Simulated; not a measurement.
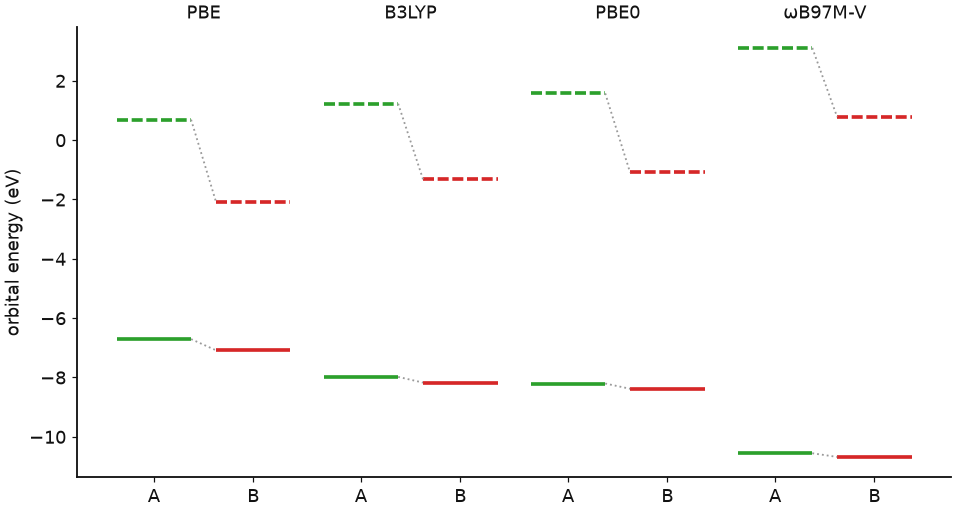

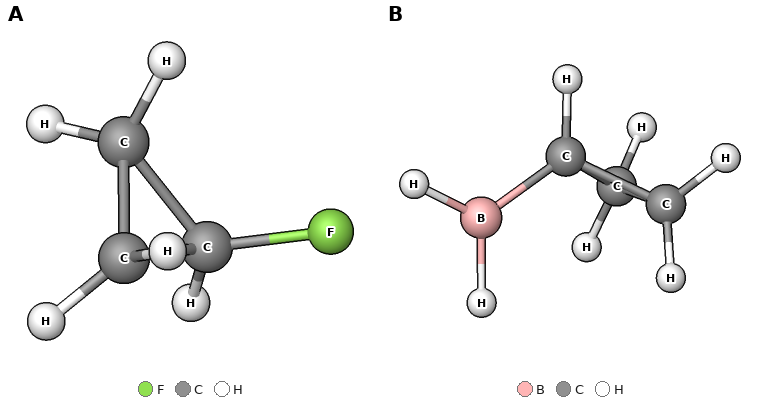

One change: A, C₃H₅F (SMILES FC1CC1), becomes B, C₃H₇B (SMILES BC1CC1). F on C is replaced by BH₂. HOMO (solid) and LUMO (dashed) computed in def2-TZVPP at PBE0-D4/def2-TZVP geometries, both minima by their frequencies, gas phase. Empty levels above zero depend strongly on the basis.

Question: What does the change do to HOMO and LUMO?

Answer: PBE: the HOMO falls by 0.38 eV, the LUMO falls by 2.76 eV, and the separation goes from 7.40 to 5.01 eV. B3LYP: the HOMO falls by 0.19 eV, the LUMO falls by 2.55 eV, and the separation goes from 9.21 to 6.85 eV. PBE0: the HOMO falls by 0.18 eV, the LUMO falls by 2.67 eV, and the separation goes from 9.78 to 7.29 eV. ωB97M-V: the HOMO falls by 0.12 eV, the LUMO falls by 2.33 eV, and the separation goes from 13.66 to 11.46 eV.

Question: Do the functionals agree on the effect?

Answer: They agree on the direction for both levels; the HOMO shift lies between −0.38 and −0.12 eV and the LUMO shift between −2.76 and −2.33 eV, while the separations themselves differ by up to 6.4 eV between functionals.
